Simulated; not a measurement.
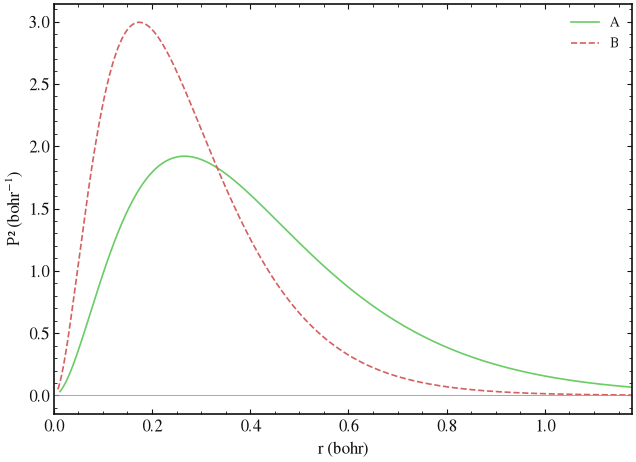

Two nuclei with the same 4 electrons, [He] 2s2, were computed: Be; C²⁺. All numbers are computed, not measured: scalar-relativistic Kohn-Sham, PBE, spin-unpolarised, spherical densities, finite nucleus (the in-house radial solver).

The plot shows P² of the 1s orbital in both runs (large components where relativistic).

**Assign A and B.**

A is Be (⟨r⟩ = 0.421 bohr, eigenvalue −106.2 eV); B is C²⁺ (⟨r⟩ = 0.270 bohr, eigenvalue −308.5 eV). The larger nuclear charge pulls the orbital in.

Of two timed runs behind this, the shorter took 0.31 s of wall time and the longer 0.53 s, on one thread (processor not recorded).
